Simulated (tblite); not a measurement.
## C$_{5}$H$_{9}$F$_{3}$: geometry relaxation

The run: geometry relaxation of C$_{5}$H$_{9}$F$_{3}$. Method and program: GFN2-xTB geometry optimisation, gas phase (tblite 0.8.0).

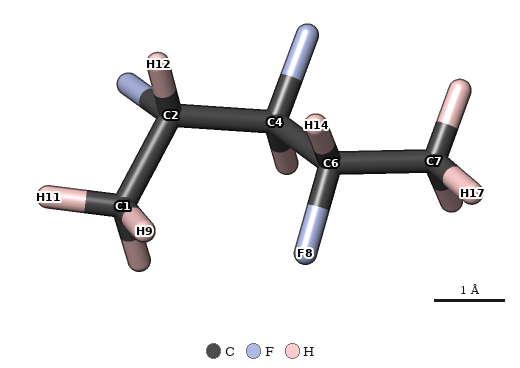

The structure as given in the input (stick view, seen at a tilt; atoms are numbered from 1 in the order of the input). Bond lengths as drawn: C–C 1.51 to 1.53 Å, C–F 1.36 to 1.38 Å and C–H 1.08 to 1.12 Å.

Input
```
{"job": {"xc": "GFN2-xTB", "basis": "xTB", "kind": "relax"}, "charge": 0, "multiplicity": 1}
C      2.024700    -0.861200     0.150100
C      1.445400     0.545300    -0.015800
F      2.175100     1.350200     0.836000
C     -0.029200     0.697800     0.341400
F     -0.390800     1.982800     0.088900
C     -0.955600    -0.226900    -0.448700
C     -2.415000     0.045300    -0.149500
F     -0.691200    -1.519800    -0.116700
H      1.624200    -1.548300    -0.600100
H      1.794400    -1.257900     1.151700
H      3.102900    -0.836500     0.045400
H      1.628300     0.906300    -1.019200
H     -0.167200     0.537100     1.436200
H     -0.770900    -0.108800    -1.523300
H     -2.631400    -0.102100     0.919400
H     -2.704400     1.063300    -0.406700
H     -3.046300    -0.654500    -0.698900
```

The first line tells a small driver script what to run in tblite; the rest is the geometry in Å.

Run on 1 CPU thread, shared host.

Launch command:
```bash
OMP_NUM_THREADS=1 python <driver script> task.json out
```

The program's output
```
step      E/eV     max force
  0    -802.70323    1.035
  1    -802.74670    0.305
  2    -802.75216    0.115
  3    -802.75400    0.079
  4    -802.75516    0.075
  5    -802.75591    0.061
  6    -802.75642    0.061
  7    -802.75692    0.059
  8    -802.75742    0.048
  9    -802.75783    0.045
 10    -802.75814    0.047
 11    -802.75843    0.047
 12    -802.75879    0.050
 13    -802.75915    0.050
 14    -802.75943    0.035
 15    -802.75943    0.035
 16    -802.75954    0.027
 17    -802.75977    0.024
 18    -802.75983    0.025
 19    -802.76001    0.026
 20    -802.76011    0.024
 21    -802.76024    0.025
 22    -802.76034    0.025
 23    -802.76044    0.022
 24    -802.76051    0.025
 25    -802.76059    0.021
 26    -802.76068    0.021
 27    -802.76079    0.024
 28    -802.76093    0.026
 29    -802.76108    0.028
 30    -802.76121    0.026
 31    -802.76132    0.025
 32    -802.76141    0.021
 33    -802.76150    0.021
 34    -802.76157    0.018
 35    -802.76162    0.017
 36    -802.76166    0.017
 37    -802.76171    0.018
 38    -802.76176    0.017
 39    -802.76181    0.018
 40    -802.76185    0.017
 41    -802.76190    0.018
 42    -802.76197    0.021
 43    -802.76204    0.023
 44    -802.76213    0.028
 45    -802.76222    0.028
 46    -802.76231    0.024
 47    -802.76241    0.025
 48    -802.76250    0.024
 49    -802.76258    0.028
 50    -802.76266    0.024
 51    -802.76274    0.023
 52    -802.76281    0.019
 53    -802.76287    0.018
 54    -802.76293    0.018
 55    -802.76299    0.021
 56    -802.76305    0.022
 57    -802.76309    0.019
 58    -802.76312    0.015
 59    -802.76316    0.016
 60    -802.76323    0.024
 61    -802.76333    0.027
 62    -802.76343    0.026
 63    -802.76352    0.021
 64    -802.76359    0.019
 65    -802.76366    0.019
 66    -802.76371    0.017
 67    -802.76375    0.013
 68    -802.76378    0.014
 69    -802.76382    0.017
 70    -802.76387    0.019
 71    -802.76391    0.021
 72    -802.76396    0.020
 73    -802.76400    0.018
 74    -802.76404    0.017
 75    -802.76409    0.016
 76    -802.76412    0.013
 77    -802.76416    0.017
 78    -802.76420    0.019
 79    -802.76425    0.018
 80    -802.76429    0.012
 81    -802.76431    0.012
 82    -802.76433    0.009
 83    -802.76434    0.009
 84    -802.76436    0.010
 85    -802.76437    0.008
 86    -802.76438    0.008
 87    -802.76439    0.008
 88    -802.76440    0.007
 89    -802.76440    0.005
 90    -802.76441    0.005
 91    -802.76441    0.006
 92    -802.76442    0.005
 93    -802.76442    0.006
 94    -802.76443    0.006
 95    -802.76444    0.005
 96    -802.76444    0.005
 97    -802.76444    0.005
 98    -802.76445    0.005
 99    -802.76446    0.007
100    -802.76446    0.006
101    -802.76447    0.006
102    -802.76447    0.006
103    -802.76448    0.006
104    -802.76449    0.008
105    -802.76451    0.009
106    -802.76452    0.006
107    -802.76452    0.005
108    -802.76453    0.005
109    -802.76454    0.006
110    -802.76454    0.005
111    -802.76454    0.003
```

Trajectory as extended XYZ (Å, eV, eV/Å), 12 frames, from step=0 to step=111
```
17
Properties=species:S:1:pos:R:3:forces:R:3 step=0 energy=-802.70323
C     2.0247   -0.8612    0.1501   -0.4720  -0.4200   0.1560
C     1.4454    0.5453   -0.0158    0.6040  -0.7110   0.4490
F     2.1751    1.3502    0.8360   -0.0440   0.3040   0.0240
C    -0.0292    0.6978    0.3414    0.1750  -0.5050   0.7530
F    -0.3908    1.9828    0.0889   -0.2570   0.5410  -0.1650
C    -0.9556   -0.2269   -0.4487   -0.3610   0.4860  -0.1620
C    -2.4150    0.0453   -0.1495   -0.6690   0.0350   0.4640
F    -0.6912   -1.5198   -0.1167    0.1510  -0.5340   0.0630
H     1.6242   -1.5483   -0.6001    0.0630   0.1850   0.1920
H     1.7944   -1.2579    1.1517    0.0210   0.1880  -0.4050
H     3.1029   -0.8365    0.0454    0.0800   0.1750  -0.0380
H     1.6283    0.9063   -1.0192    0.0320   0.2960  -0.4230
H    -0.1672    0.5371    1.4362    0.0590   0.0300  -0.4260
H    -0.7709   -0.1088   -1.5233    0.1210  -0.0920  -0.0710
H    -2.6314   -0.1021    0.9194    0.2080   0.0350  -0.3000
H    -2.7044    1.0633   -0.4067    0.1710  -0.0990  -0.0680
H    -3.0463   -0.6545   -0.6989    0.1180   0.0850  -0.0420
17
Properties=species:S:1:pos:R:3:forces:R:3 step=10 energy=-802.75814
C     2.0233   -0.8678    0.1546    0.0090  -0.0140  -0.0030
C     1.4635    0.5344   -0.0068    0.0200   0.0020  -0.0060
F     2.1688    1.3798    0.8306   -0.0070  -0.0020   0.0240
C    -0.0215    0.6792    0.3542    0.0080  -0.0030  -0.0160
F    -0.3934    1.9791    0.0809   -0.0400  -0.0170   0.0080
C    -0.9684   -0.2303   -0.4451   -0.0030  -0.0140  -0.0060
C    -2.4310    0.0484   -0.1389   -0.0090   0.0110  -0.0040
F    -0.7044   -1.5469   -0.1271    0.0080   0.0030   0.0120
H     1.6192   -1.5389   -0.5944    0.0020   0.0120  -0.0400
H     1.7845   -1.2620    1.1388    0.0080   0.0220   0.0240
H     3.1040   -0.8247    0.0451    0.0060  -0.0020   0.0120
H     1.6305    0.9233   -1.0204   -0.0220  -0.0140  -0.0120
H    -0.1595    0.5325    1.4330   -0.0020  -0.0110  -0.0040
H    -0.7621   -0.1224   -1.5182    0.0060  -0.0150  -0.0040
H    -2.6213   -0.0975    0.9215   -0.0030   0.0100   0.0120
H    -2.6857    1.0661   -0.4142    0.0270   0.0380   0.0060
H    -3.0534   -0.6404   -0.7036   -0.0080  -0.0090  -0.0040
17
Properties=species:S:1:pos:R:3:forces:R:3 step=20 energy=-802.76011
C     2.0267   -0.8647    0.1528   -0.0090  -0.0010  -0.0010
C     1.4627    0.5358   -0.0083   -0.0020   0.0140   0.0020
F     2.1622    1.3822    0.8325    0.0010   0.0080   0.0130
C    -0.0235    0.6725    0.3523    0.0060  -0.0120   0.0040
F    -0.4076    1.9701    0.0842    0.0050  -0.0130   0.0100
C    -0.9692   -0.2393   -0.4451    0.0130  -0.0040  -0.0010
C    -2.4291    0.0535   -0.1388    0.0050   0.0060  -0.0110
F    -0.7075   -1.5541   -0.1197   -0.0060  -0.0090   0.0200
H     1.6255   -1.5321   -0.6011    0.0060  -0.0070  -0.0220
H     1.7833   -1.2575    1.1363    0.0070  -0.0030   0.0140
H     3.1082   -0.8214    0.0496   -0.0040   0.0090   0.0040
H     1.6275    0.9252   -1.0215   -0.0070   0.0040  -0.0190
H    -0.1595    0.5199    1.4308    0.0010   0.0000  -0.0040
H    -0.7606   -0.1391   -1.5181   -0.0020  -0.0070  -0.0120
H    -2.6195   -0.0881    0.9228   -0.0090   0.0030  -0.0150
H    -2.6668    1.0760   -0.4139    0.0050   0.0130   0.0070
H    -3.0598   -0.6268   -0.7047   -0.0110  -0.0010   0.0100
17
Properties=species:S:1:pos:R:3:forces:R:3 step=30 energy=-802.76121
C     2.0310   -0.8610    0.1478   -0.0040   0.0050  -0.0040
C     1.4596    0.5365   -0.0107    0.0010   0.0190   0.0020
F     2.1558    1.3832    0.8325    0.0050   0.0170   0.0100
C    -0.0255    0.6651    0.3530    0.0050  -0.0130   0.0070
F    -0.4114    1.9645    0.0974   -0.0070  -0.0250   0.0030
C    -0.9708   -0.2491   -0.4430    0.0080  -0.0010   0.0140
C    -2.4292    0.0619   -0.1450    0.0090  -0.0020   0.0020
F    -0.7192   -1.5598   -0.0923    0.0000  -0.0010   0.0050
H     1.6406   -1.5274   -0.6128   -0.0010  -0.0110  -0.0070
H     1.7855   -1.2581    1.1293   -0.0010  -0.0110   0.0000
H     3.1126   -0.8065    0.0532    0.0060  -0.0060  -0.0060
H     1.6196    0.9308   -1.0227    0.0050  -0.0020  -0.0190
H    -0.1567    0.5021    1.4307   -0.0090   0.0100  -0.0010
H    -0.7552   -0.1705   -1.5172   -0.0070   0.0070   0.0190
H    -2.6238   -0.0780    0.9160   -0.0060   0.0100  -0.0030
H    -2.6497    1.0894   -0.4172   -0.0080  -0.0140  -0.0090
H    -3.0700   -0.6109   -0.7087    0.0050   0.0160  -0.0120
17
Properties=species:S:1:pos:R:3:forces:R:3 step=40 energy=-802.76185
C     2.0348   -0.8582    0.1424   -0.0040   0.0040  -0.0020
C     1.4589    0.5389   -0.0107    0.0060   0.0010  -0.0020
F     2.1541    1.3897    0.8295    0.0040  -0.0080   0.0100
C    -0.0256    0.6589    0.3596    0.0070   0.0020  -0.0010
F    -0.4211    1.9553    0.1046    0.0110   0.0020   0.0080
C    -0.9706   -0.2578   -0.4332   -0.0020   0.0080   0.0040
C    -2.4290    0.0668   -0.1489    0.0010  -0.0060  -0.0010
F    -0.7270   -1.5670   -0.0717   -0.0030   0.0120   0.0000
H     1.6478   -1.5214   -0.6238   -0.0050   0.0020   0.0060
H     1.7877   -1.2629    1.1206    0.0020  -0.0030  -0.0070
H     3.1169   -0.8030    0.0498   -0.0090   0.0060  -0.0020
H     1.6155    0.9337   -1.0235   -0.0130  -0.0020  -0.0060
H    -0.1531    0.4964    1.4378    0.0000   0.0050  -0.0030
H    -0.7508   -0.1860   -1.5068    0.0060  -0.0080   0.0110
H    -2.6368   -0.0662    0.9104   -0.0010   0.0000  -0.0050
H    -2.6387    1.0951   -0.4273    0.0010  -0.0150  -0.0070
H    -3.0700   -0.6003   -0.7189   -0.0010   0.0010  -0.0010
17
Properties=species:S:1:pos:R:3:forces:R:3 step=50 energy=-802.76266
C     2.0327   -0.8571    0.1286    0.0000   0.0010   0.0000
C     1.4548    0.5408   -0.0086    0.0150  -0.0050  -0.0030
F     2.1622    1.3850    0.8278   -0.0050   0.0000   0.0040
C    -0.0256    0.6600    0.3764    0.0120   0.0020  -0.0040
F    -0.4211    1.9568    0.1249   -0.0170  -0.0060   0.0000
C    -0.9671   -0.2633   -0.4136   -0.0030   0.0130  -0.0010
C    -2.4293    0.0687   -0.1607   -0.0030   0.0000  -0.0030
F    -0.7304   -1.5673   -0.0278   -0.0120   0.0210  -0.0010
H     1.6427   -1.5149   -0.6409    0.0040   0.0090   0.0080
H     1.7925   -1.2718    1.1045    0.0040   0.0030  -0.0090
H     3.1142   -0.7953    0.0309   -0.0150  -0.0140  -0.0070
H     1.5970    0.9404   -1.0220    0.0020   0.0030   0.0060
H    -0.1454    0.4979    1.4553   -0.0060  -0.0060  -0.0030
H    -0.7321   -0.2090   -1.4851    0.0090  -0.0130   0.0070
H    -2.6611   -0.0500    0.8952    0.0100   0.0040  -0.0010
H    -2.6295    1.0932   -0.4586    0.0020  -0.0010   0.0040
H    -3.0614   -0.6020   -0.7363    0.0020  -0.0120   0.0020
17
Properties=species:S:1:pos:R:3:forces:R:3 step=60 energy=-802.76323
C     2.0294   -0.8554    0.1174   -0.0040   0.0060  -0.0010
C     1.4543    0.5459   -0.0056    0.0110  -0.0110  -0.0020
F     2.1668    1.3825    0.8340   -0.0120  -0.0080  -0.0020
C    -0.0255    0.6616    0.3854    0.0190   0.0010   0.0020
F    -0.4290    1.9570    0.1407    0.0020  -0.0040  -0.0080
C    -0.9635   -0.2663   -0.4026    0.0070   0.0000   0.0030
C    -2.4273    0.0717   -0.1709   -0.0040  -0.0030  -0.0010
F    -0.7396   -1.5646    0.0094    0.0070   0.0030  -0.0070
H     1.6295   -1.5065   -0.6531    0.0030   0.0120   0.0140
H     1.7970   -1.2761    1.0929    0.0010   0.0090  -0.0150
H     3.1104   -0.7997    0.0097   -0.0230   0.0010  -0.0060
H     1.5921    0.9524   -1.0172    0.0040   0.0040   0.0160
H    -0.1421    0.4943    1.4636    0.0000  -0.0040   0.0080
H    -0.7127   -0.2328   -1.4713   -0.0090  -0.0080   0.0020
H    -2.6685   -0.0339    0.8840    0.0030   0.0070   0.0070
H    -2.6276    1.0915   -0.4833    0.0100   0.0030  -0.0060
H    -3.0507   -0.6096   -0.7430   -0.0150  -0.0080  -0.0040
17
Properties=species:S:1:pos:R:3:forces:R:3 step=70 energy=-802.76387
C     2.0228   -0.8513    0.1019    0.0020   0.0030  -0.0030
C     1.4546    0.5537    0.0012    0.0020  -0.0100  -0.0040
F     2.1679    1.3751    0.8550   -0.0100  -0.0140  -0.0040
C    -0.0249    0.6607    0.3942    0.0120   0.0010   0.0020
F    -0.4366    1.9537    0.1518   -0.0040  -0.0030  -0.0040
C    -0.9584   -0.2765   -0.3894    0.0090   0.0030   0.0010
C    -2.4230    0.0725   -0.1816   -0.0030   0.0040   0.0010
F    -0.7428   -1.5675    0.0491   -0.0040   0.0000  -0.0040
H     1.6037   -1.4931   -0.6658    0.0050   0.0050   0.0070
H     1.8020   -1.2760    1.0782    0.0150  -0.0030  -0.0120
H     3.1016   -0.8044   -0.0261   -0.0070   0.0030   0.0080
H     1.5936    0.9772   -1.0029   -0.0010   0.0020   0.0070
H    -0.1362    0.4900    1.4726   -0.0110   0.0070   0.0040
H    -0.6978   -0.2648   -1.4559    0.0020  -0.0020  -0.0020
H    -2.6757   -0.0018    0.8732    0.0010   0.0030   0.0110
H    -2.6126    1.0846   -0.5237   -0.0040   0.0080  -0.0070
H    -3.0452   -0.6201   -0.7417   -0.0040  -0.0080   0.0000
17
Properties=species:S:1:pos:R:3:forces:R:3 step=80 energy=-802.76429
C     2.0234   -0.8508    0.0902    0.0040   0.0020   0.0020
C     1.4529    0.5545    0.0099    0.0050  -0.0060  -0.0010
F     2.1658    1.3617    0.8775   -0.0110  -0.0020  -0.0030
C    -0.0276    0.6596    0.3991    0.0120   0.0020   0.0000
F    -0.4411    1.9505    0.1469    0.0020   0.0000   0.0020
C    -0.9574   -0.2826   -0.3824    0.0090   0.0040   0.0000
C    -2.4215    0.0753   -0.1868   -0.0030   0.0010   0.0030
F    -0.7490   -1.5705    0.0687   -0.0030   0.0050   0.0060
H     1.5958   -1.4878   -0.6768    0.0070   0.0080   0.0030
H     1.8185   -1.2844    1.0658   -0.0030  -0.0010  -0.0060
H     3.1003   -0.7994   -0.0501   -0.0020  -0.0020  -0.0030
H     1.5930    0.9939   -0.9873    0.0040  -0.0040   0.0060
H    -0.1435    0.4963    1.4783   -0.0020  -0.0010  -0.0030
H    -0.6890   -0.2826   -1.4470   -0.0040   0.0040  -0.0050
H    -2.6759    0.0296    0.8692   -0.0050  -0.0040   0.0060
H    -2.6082    1.0790   -0.5548   -0.0010   0.0010  -0.0080
H    -3.0435   -0.6303   -0.7304   -0.0090  -0.0070   0.0000
17
Properties=species:S:1:pos:R:3:forces:R:3 step=90 energy=-802.76441
C     2.0251   -0.8511    0.0885    0.0000  -0.0010   0.0000
C     1.4539    0.5539    0.0126    0.0000   0.0010   0.0000
F     2.1629    1.3590    0.8850    0.0030  -0.0010   0.0000
C    -0.0275    0.6601    0.3982    0.0010   0.0000   0.0000
F    -0.4386    1.9514    0.1443   -0.0010  -0.0010   0.0000
C    -0.9582   -0.2820   -0.3819    0.0020   0.0000   0.0000
C    -2.4229    0.0753   -0.1869    0.0000  -0.0010   0.0000
F    -0.7496   -1.5686    0.0723   -0.0010  -0.0020   0.0010
H     1.5964   -1.4847   -0.6803    0.0020  -0.0010  -0.0020
H     1.8220   -1.2888    1.0624   -0.0050  -0.0010   0.0010
H     3.1016   -0.7995   -0.0544    0.0010   0.0010   0.0020
H     1.5978    0.9959   -0.9827    0.0000   0.0030   0.0000
H    -0.1460    0.4978    1.4773    0.0030   0.0020   0.0000
H    -0.6909   -0.2837   -1.4468   -0.0010   0.0000  -0.0030
H    -2.6766    0.0372    0.8698    0.0000   0.0030   0.0030
H    -2.6112    1.0756   -0.5636   -0.0020   0.0000   0.0000
H    -3.0452   -0.6357   -0.7236    0.0010  -0.0020  -0.0010
17
Properties=species:S:1:pos:R:3:forces:R:3 step=100 energy=-802.76446
C     2.0249   -0.8511    0.0868   -0.0010  -0.0030   0.0000
C     1.4548    0.5544    0.0127   -0.0010   0.0010   0.0010
F     2.1640    1.3559    0.8883    0.0000   0.0040   0.0010
C    -0.0268    0.6606    0.3977   -0.0020   0.0010   0.0000
F    -0.4387    1.9515    0.1432    0.0010   0.0020   0.0010
C    -0.9584   -0.2817   -0.3813    0.0000  -0.0020  -0.0010
C    -2.4234    0.0753   -0.1863    0.0010  -0.0030   0.0000
F    -0.7501   -1.5683    0.0736    0.0010  -0.0020   0.0020
H     1.6000   -1.4831   -0.6854   -0.0020   0.0010  -0.0060
H     1.8164   -1.2908    1.0586   -0.0020  -0.0030   0.0020
H     3.1021   -0.7995   -0.0506    0.0010   0.0010   0.0020
H     1.6003    0.9996   -0.9809   -0.0010  -0.0010  -0.0020
H    -0.1440    0.4989    1.4770   -0.0030   0.0010  -0.0010
H    -0.6923   -0.2846   -1.4465    0.0030   0.0020  -0.0010
H    -2.6767    0.0427    0.8707    0.0040   0.0040   0.0020
H    -2.6145    1.0729   -0.5691    0.0030  -0.0010   0.0020
H    -3.0444   -0.6404   -0.7184   -0.0020  -0.0010  -0.0020
17
Properties=species:S:1:pos:R:3:forces:R:3 step=111 energy=-802.76454
C     2.0223   -0.8516    0.0841    0.0000  -0.0010  -0.0010
C     1.4547    0.5553    0.0137    0.0020   0.0000   0.0010
F     2.1642    1.3540    0.8916    0.0010   0.0020   0.0020
C    -0.0269    0.6622    0.3977    0.0000  -0.0010  -0.0010
F    -0.4393    1.9526    0.1413    0.0000  -0.0010  -0.0020
C    -0.9570   -0.2823   -0.3803   -0.0020  -0.0010  -0.0010
C    -2.4220    0.0742   -0.1851   -0.0010   0.0010   0.0000
F    -0.7473   -1.5680    0.0765    0.0000   0.0010   0.0000
H     1.6054   -1.4765   -0.6982   -0.0010   0.0000  -0.0010
H     1.8024   -1.2993    1.0498    0.0010   0.0010  -0.0010
H     3.1011   -0.7998   -0.0408   -0.0010  -0.0010   0.0010
H     1.6018    1.0024   -0.9790   -0.0010   0.0000   0.0010
H    -0.1450    0.5020    1.4772    0.0000   0.0000   0.0000
H    -0.6906   -0.2861   -1.4455    0.0000   0.0000   0.0010
H    -2.6720    0.0532    0.8729    0.0000  -0.0010   0.0000
H    -2.6151    1.0675   -0.5778    0.0010   0.0010   0.0000
H    -3.0436   -0.6478   -0.7080    0.0000   0.0000   0.0000
```

Summary

| quantity | value |
| --- | --- |
| outcome | converged |
| total energy | −802.7645 eV |
| wall time | 0.54 s |
| peak memory | 0.2 GiB |

Hardware used: one thread of Arm Neoverse V2. The machine was shared with other jobs.
